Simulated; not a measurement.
# SrZrO3 (model cell, started as cubic perovskite with Zr in the octahedra): phonons and vibrational spectra

Aim: the phonons of SrZrO3 (model cell, started as cubic perovskite with Zr in the octahedra) at a cell relaxed beforehand at this level. After the zone centre comes a 4×4×4 q mesh on a 8×8×8 k mesh.

Method: DFT PBEsol, scalar-relativistic, plane waves, PAW; PAW set soft_1.

The structure was built from a prototype and need not be the compound's stable phase.

### 1. The starting structure

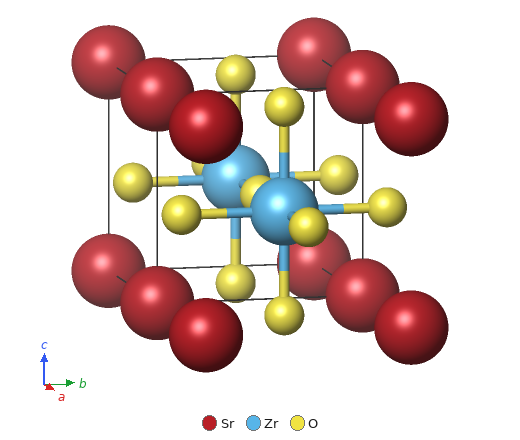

The starting structure, seen slightly off an axis (strontium red, zirconium blue, oxygen yellow). 2×1×1 cells are drawn. Some periodic images of atoms are drawn too.

Structure file:

```cif
data_structure
_symmetry_space_group_name_H-M 'Pm-3m'
_symmetry_Int_Tables_number 221
_cell_length_a 4.1298
_cell_length_b 4.1298
_cell_length_c 4.1298
_cell_angle_alpha 90.000
_cell_angle_beta 90.000
_cell_angle_gamma 90.000
_cell_volume 70.44
loop_
_atom_site_label
_atom_site_type_symbol
_atom_site_symmetry_multiplicity
_atom_site_Wyckoff_symbol
_atom_site_fract_x
_atom_site_fract_y
_atom_site_fract_z
_atom_site_occupancy
Sr1 Sr 1 a 0.00000 0.00000 0.00000 1
Zr1 Zr 1 b 0.50000 0.50000 0.50000 1
O1 O 3 c 0.50000 0.50000 0.00000 1
```

### 2. Modes at Γ

The cell comes from relaxations at this level that are not shown. The zone centre comes first: it holds the modes that light can see, as far as symmetry allows. The response to a homogeneous field gives the Born charges and the dielectric tensor.

Contents of input.yaml:

```yaml
crystal:
  lattice:
    - [4.1298466918, 0.0, 0.0]
    - [0.0, 4.1298466918, 0.0]
    - [0.0, 0.0, 4.1298466918]
  atoms:
    - { symbol: Sr, position: [0.0, 0.0, 0.0] }
    - { symbol: Zr, position: [0.5, 0.5, 0.5] }
    - { symbol: O, position: [0.5, 0.5, 0.0] }
    - { symbol: O, position: [0.5, 0.0, 0.5] }
    - { symbol: O, position: [0.0, 0.5, 0.5] }
kpoints:
  mp_grid: { grid: [8, 8, 8] }
hamiltonian:
  xc: pbesol
  pseudopotentials: { kind: paw, paw: { folder: soft_1 }, xc_functional: pbe }
scf:
  occupations: { method: fixed }
output:
  eigenvalues: true
phonons:
  method: dfpt
  dielectric: true
  rigid_motions: translations
```

Command:

```bash
$ dft run input.yaml --threads 4 --pin off --max-ram 16384MiB --backend cpu --events-out ev --progress --plain --runs-dir out
```

Numbers of over 12 decimals in the logs are rounded to 6 here.

What it wrote:

```text
Engine: dft, aarch64-unknown-linux-gnu
Pseudopotentials: kind: paw
Pseudopotential: Sr, paw, valence charge 10, recommended cutoff 420 eV (normal), soft_1/Sr.paw
Pseudopotential: Zr, paw, valence charge 12, recommended cutoff 420 eV (normal), soft_1/Zr.paw
Pseudopotential: O, paw, valence charge 6, recommended cutoff 420 eV (normal), soft_1/O.paw
Functional definition: PBEsol
  exchange = pbesol_x
  correlation = pbesol_c
Crystal: 5 atoms, lattice volume = 70.437 Å³
Basis set: ecut = 420 eV, 1357 PW (Γ), exchange–correlation on 60×60×60 points (8 copies of the dense FFT grid, shifted against one another)
Bands: 25, of which v1, the nominal top of the filled ones, is band 20 counted from 1 (19 counted from 0)
Symmetry: 48 space group operations
k-points: 170 of 512 (irreducible under 2 space group operations, time reversal used)
Non-local potential: Sr, projectors of the file, l = 0: 3, l = 1: 2, l = 2: 2
Non-local potential: Zr, projectors of the file, l = 0: 3, l = 1: 2, l = 2: 2, l = 3: 1
Non-local potential: O, projectors of the file, l = 0: 2, l = 1: 2, l = 2: 1
PAW form: soft (Blöchl's): semilocal exchange-correlation on the pseudo side does not see the compensation charge
PAW frozen core: Sr, regenerated for the run's functional, and the local potential with it (the file was generated under x = pbe(κ = 0.804, μ = 0.219515), c = pbe(β = 0.066725))
PAW frozen core: Zr, regenerated for the run's functional, and the local potential with it (the file was generated under x = pbe(κ = 0.804, μ = 0.219515), c = pbe(β = 0.066725))
PAW frozen core: O, regenerated for the run's functional, and the local potential with it (the file was generated under x = pbe(κ = 0.804, μ = 0.219515), c = pbe(β = 0.066725))
PAW one-centre angular grid: Sr, 110 points (default); XC on 64 Gauss nodes
PAW one-centre angular grid: Zr, 590 points (default); XC on 64 Gauss nodes
PAW one-centre angular grid: O, 110 points (default); XC on 64 Gauss nodes
Initial density: superposition of atomic densities (chi_scale 0.1, normalization cell, long waves kept (reshape's long-wave potential 0.00 eV rms))
Initial wavefunctions: pseudopotential atomic-orbital guess
Functional: x = pbesol(κ = 0.804, μ = 0.123457), c = pbesol(β = 0.046)
SCF iter   1: F=—  HF=-9312.569267 eV  |F-HF|=—  |Δ(HF+E_count)|=         —  Δρ=5.72e-2  dr2=1.54e0  ethr=3.10e-3  ⟨swp⟩=5.6  Hψ=19893  notcnv=0  defer=385
preconditioner: auto → Resta (q_TF=auto, 2.483 Å⁻¹)  ε∞=3.7  [insulator: Δε(μ)=2.670 eV  Ē_g=16.218 eV  n_scr=18 (ndim 8)  ℏωp=26.5 eV  f_vac=0.000  ε∞_Penn≈3.7]
SCF iter   2: F=—  HF=-9312.370781 eV  |F-HF|=—  |Δ(HF+E_count)|=   1.98e-1  Δρ=2.55e-2  dr2=4.20e-1  ethr=3.10e-3  ⟨swp⟩=3.1  Hψ=9049  notcnv=0  defer=422
SCF iter   3: F=—  HF=-9312.351374 eV  |F-HF|=—  |Δ(HF+E_count)|=   1.94e-2  Δρ=1.37e-2  dr2=8.96e-2  ethr=1.05e-3  ⟨swp⟩=2.5  Hψ=6958  notcnv=0  defer=447
SCF iter   4: F=—  HF=-9312.357303 eV  |F-HF|=—  |Δ(HF+E_count)|=   5.93e-3  Δρ=2.67e-3  dr2=3.31e-3  ethr=2.24e-4  ⟨swp⟩=2.7  Hψ=7779  notcnv=0  defer=473
SCF iter   5: F=—  HF=-9312.359464 eV  |F-HF|=—  |Δ(HF+E_count)|=   2.16e-3  Δρ=2.93e-4  dr2=5.12e-5  ethr=8.26e-6  ⟨swp⟩=2.6  Hψ=7789  notcnv=0  defer=492
SCF iter   6: F=—  HF=-9312.359522 eV  |F-HF|=—  |Δ(HF+E_count)|=   5.82e-5  Δρ=7.44e-5  dr2=5.65e-6  ethr=1.28e-7  ⟨swp⟩=2.2  Hψ=7324  notcnv=0  defer=462
SCF iter   7: F=—  HF=-9312.359527 eV  |F-HF|=—  |Δ(HF+E_count)|=   5.01e-6  Δρ=1.76e-5  dr2=2.64e-7  ethr=1.41e-8  ⟨swp⟩=2.2  Hψ=6488  notcnv=0  defer=428
SCF iter   8: F=—  HF=-9312.359530 eV  |F-HF|=—  |Δ(HF+E_count)|=   2.95e-6  Δρ=2.38e-6  dr2=2.87e-9  ethr=6.60e-10  ⟨swp⟩=2.2  Hψ=6923  notcnv=0  defer=346
SCF iter   9: F=—  HF=-9312.359530 eV  |F-HF|=—  |Δ(HF+E_count)|=   2.72e-9  Δρ=4.10e-7  dr2=1.04e-10  ethr=7.17e-12  ⟨swp⟩=2.3  Hψ=7657  notcnv=0  defer=346
SCF iter  10: F=-9312.359530 eV  HF=-9312.359530 eV  |F-HF|=0.00e0  |Δ(HF+E_count)|=  2.91e-11  Δρ=5.30e-8  dr2=1.21e-12  ethr=1.00e-12  ⟨swp⟩=15.7  Hψ=32640  notcnv=0
SCF 1 converged in 10 iterations: F = -9312.359530 eV  dr2 = 1.21e-12
  greatest PAW one-centre occupation: 0.997 electrons in one spin orbital (limit 2), on the Zr atom at site 1 (counted from 0), in its partial waves of l = 0
DFPT response loops at Γ: preconditioner auto → none (the input reference at scf.mixing.eps_inf says where Resta's filter doesn't serve); β = 0.50; Broyden in place of MSR1
SCF converged after 10 iterations
Free energy (F): -9312.359530 eV
Harris-Foulkes:  -9312.359530 eV  (|F-HF|=0.00e0)
Internal energy: -9312.359530 eV  (E = F + TS)
E sigma→0 (E₀):  -9312.359530 eV
Fermi energy:    9.033473 eV
--- Per-component energies (eV) ---
  E_band       = -169.887646
  E_kinetic    = 1056.531372
  E_local      = -2266.153359  (includes V_loc(G=0)·N_el)
  E_nonlocal   = 465.341636
  E_hartree    = 727.745159
  E_xc         = -542.580184
  E_vxc        = -613.924485  (∫ρ·V_xc dr)
  E_paw        = -6019.765130  (= ΣΔE_a)
  E_vpaw       = -267.175417  (= ΣTr[D̂ρ^β])
  E_aug_tail   = 0.002301  (compensation charges beyond the density's cutoff)
  E_ewald      = -2733.887259
  E_core_change = 0.405933  (= ΣΔE_core)
  E_smearing   = -0.000000  (= −TS)
  E_closure    = 0.000000  (closes the sum)
  Σ components = -9312.359530   (vs F -9312.359530, Δ=0.00e0)
--- Band table (eV; the first three rows and the last of 170) ---
  k-point 0: bands = [... 16 lower, 8.0039, 8.7720, 8.7720, 8.7720, 12.3463, 12.3463, 12.3463, 13.5476, ... 1 higher]
  k-point 1: bands = [... 16 lower, 7.8931, 8.2608, 8.7316, 8.7316, 12.4022, 12.7166, 12.7166, 13.8837, ... 1 higher]
  k-point 2: bands = [... 16 lower, 7.5184, 7.6487, 8.6749, 8.6749, 12.5489, 13.5882, 13.5882, 14.5580, ... 1 higher]
  k-point 169: bands = [... 16 lower, 5.5257, 9.0335, 9.0335, 9.0335, 15.1527, 15.1527, 15.1527, 16.4013, ... 1 higher]
--- Phonons (Γ-DFPT): 4 representative perturbations + reference, on 170 of 512 k-points (Σ response iterations 12) ---
  k mesh reduced under 2 symmetry operations, with k and −k counted as one. Each operation leaves every solved perturbation unchanged. A smaller set is not considered because the run solves the response to a homogeneous field
  ASR residual: 1.485e-4 → 0.000e0 eV/Å²; symmetrization residual: 4.089e-6 eV/Å²
  ASR residual per site (eV/Å²): 1.48e-4 8.99e-5 8.86e-6 8.86e-6 8.86e-6
  Γ frequencies (cm⁻¹): -85.23 -85.23 -85.23 0.00 0.00 0.00 88.16 88.16 88.16 191.57 191.57 191.57 565.36 565.36 565.36
  ε∞ (high-frequency dielectric tensor):
        4.631098    -0.000000     0.000000
        0.000000     4.631098     0.000000
        0.000000     0.000000     4.631098
  softest optical mode at Γ: -85.23 cm⁻¹; the repairs (sum rule, projections) moved no ω² at Γ by more than (1.23 cm⁻¹)²
  Born effective charges Z* (e; rows j = field, columns β = displacement):
    site 0:
         2.57739    0.00000    0.00000
        -0.00000    2.57739    0.00000
         0.00000    0.00000    2.57739
    site 1:
         6.00408    0.00000    0.00000
         0.00000    6.00408    0.00000
         0.00000    0.00000    6.00408
    site 2:
        -1.85832    0.00000    0.00000
        -0.00000   -1.85832    0.00000
         0.00000    0.00000   -4.86483
    site 3:
        -1.85832    0.00000    0.00000
        -0.00000   -4.86483    0.00000
         0.00000    0.00000   -1.85832
    site 4:
        -4.86483    0.00000    0.00000
         0.00000   -1.85832    0.00000
         0.00000    0.00000   -1.85832
  Z* charge neutrality: 3.613e-5 e pre-enforcement
  k-mesh period / interband length: 33.0 Å / 1.60 Å = 20.64 at k = (0.0000, 0.0000, 0.0000), direct gap 3.574 eV — 14 or more, which is no proof of convergence
  optical modes at Γ without the LO–TO term, one row a degenerate level:
      ω (cm⁻¹)  modes    IR ((D/Å)²/amu)
        -85.23      3            48.2361
         88.16      3             0.0000
        191.57      3            37.6666
        565.36      3            78.9571
  optical modes at Γ + LO–TO along q̂ = [1.0000, 0.0000, 0.0000]:
      ω (cm⁻¹)  modes    IR ((D/Å)²/amu)
        -85.23      2            32.1574
         88.16      3             0.0000
        115.78      1             0.3831
        191.57      2            25.1111
        343.23      1             6.5295
        565.36      2            52.6381
        759.71      1            48.0406
  optical modes at Γ + LO–TO along q̂ = [0.0000, 1.0000, 0.0000]:
      ω (cm⁻¹)  modes    IR ((D/Å)²/amu)
        -85.23      2            32.1574
         88.16      3             0.0000
        115.78      1             0.3831
        191.57      2            25.1111
        343.23      1             6.5295
        565.36      2            52.6381
        759.71      1            48.0406
  optical modes at Γ + LO–TO along q̂ = [0.0000, 0.0000, 1.0000]:
      ω (cm⁻¹)  modes    IR ((D/Å)²/amu)
        -85.23      2            32.1574
         88.16      3             0.0000
        115.78      1             0.3831
        191.57      2            25.1111
        343.23      1             6.5295
        565.36      2            52.6381
        759.71      1            48.0406
```

It took 57 s on 4 threads of Arm Neoverse V1, shared host; peak memory 1.3 GiB; 3.6 min of CPU time.

The column dr2 measures how far the density is from self-consistency, as an energy; F and HF (Harris–Foulkes) agree once it is small.

Numbers from this step:

* gap on the k-mesh: 3.313 eV
* volume per atom: 14.09 Å³
* sum-rule residual before enforcement: 1.48e-4 eV/Å²
* miss of the charge sum rule: 3.61e-5 e
* point group: m-3m
* highest optical mode at the zone centre (no LO-TO term): 565.4 cm⁻¹
* lowest optical zone-centre mode: -85.23 cm⁻¹
* mean high-frequency dielectric constant: 4.631
* largest Born charge (third of the trace): 6.004 e
* top of the zone-centre spectrum with the field: 759.7 cm⁻¹

Without the LO-TO term. Patterns of degenerate modes are one choice out of their space. Modes at Γ, with each element's share of the kinetic energy (negative means imaginary):

```
mode  frequency (cm⁻¹)  symmetry  Sr %  Zr %  O %
   1             -85.2       T1u    44     2   55
   2             -85.2       T1u    44     2   55
   3             -85.2       T1u    44     2   55
   4               0.0  acoustic    39    40   21
   5               0.0  acoustic    39    40   21
   6               0.0  acoustic    39    40   21
   7              88.2       T2u     0     0  100
   8              88.2       T2u     0     0  100
   9              88.2       T2u     0     0  100
  10             191.6       T1u    18    55   28
  11             191.6       T1u    18    55   28
  12             191.6       T1u    18    55   28
  13             565.4       T1u     0     3   96
  14             565.4       T1u     0     3   96
  15             565.4       T1u     0     3   96
```

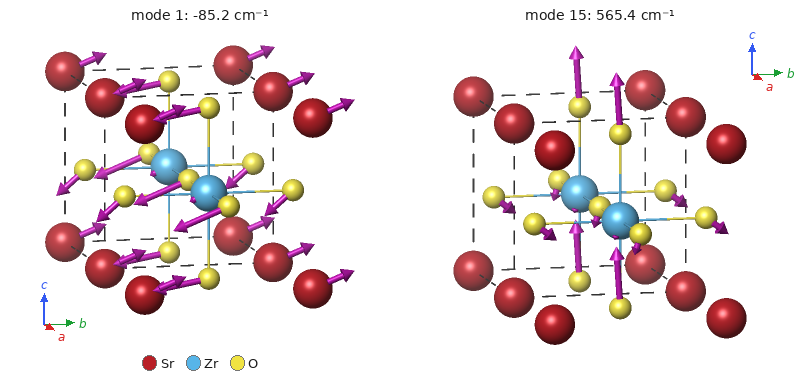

Displacement patterns of modes 1 and 15 at Γ; arrows are exaggerated. 2×1×1 cells are drawn. Some periodic images of atoms are drawn too.

Optical modes at the zone centre, without and with the macroscopic field of the longitudinal modes; each column is sorted by frequency, so a row need not hold one and the same mode. Modes with and without the field, by row:

```
rank among optical modes  no field (cm⁻¹)  q along (1, 0, 0) (cm⁻¹)
                       1            -85.2                     -85.2
                       2            -85.2                     -85.2
                       3            -85.2                      88.2
                       4             88.2                      88.2
                       5             88.2                      88.2
                       6             88.2                     115.8
                       7            191.6                     191.6
                       8            191.6                     191.6
                       9            191.6                     343.2
                      10            565.4                     565.4
                      11            565.4                     565.4
                      12            565.4                     759.7
```

Born charge (rows field, columns displacement) (e), principal values of the symmetric part by kind of site:

```
atom  atoms with these values    low  middle   high   mean
 Sr1                        1   2.58    2.58   2.58   2.58
 Zr2                        1   6.00    6.00   6.00   6.00
  O3                        3  -4.86   -1.86  -1.86  -2.86
```

In full for Zr2:

```
6.00 0.00 0.00
0.00 6.00 0.00
0.00 0.00 6.00
```

High-frequency dielectric tensor:

```
4.63 0.00 0.00
0.00 4.63 0.00
0.00 0.00 4.63
```

Transverse modes; imaginary modes are left out. Lines of the infrared spectrum (strongest = 100):

```
position (cm⁻¹)  label  relative intensity
             88    T2u                 0.0
            192    T1u                  48
            565    T1u                 100
```

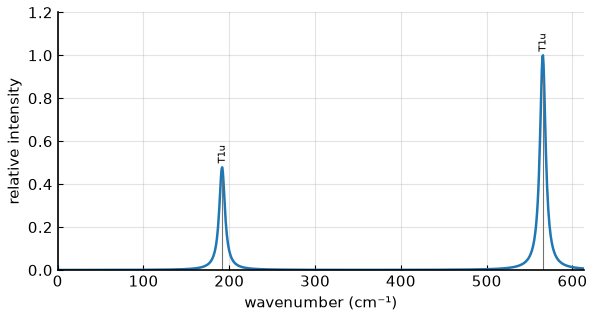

The infrared spectrum, broadened with Lorentzians of width 8 cm⁻¹; bars mark the lines.

Before it was imposed, the acoustic sum rule was missed by 1.5e-4 eV/Å² and the charge sum rule by 3.6e-5 e. Small misses are needed for a sound result but don't prove that mesh and cutoff are converged. The lowest optical mode is imaginary, 85.2i cm⁻¹, so the energy falls along it.

(Part 1 of 2 ends here.)

[Logs are printed without paths, hosts, clocks, repeated set-up lines and the standing remarks that a program may print on its own settings, such as how far it seeks lower states.]

[Hosts, paths, dates, database ids (printed as entryN), source tags and the programs' standing remarks are cut or masked in the printed files.]
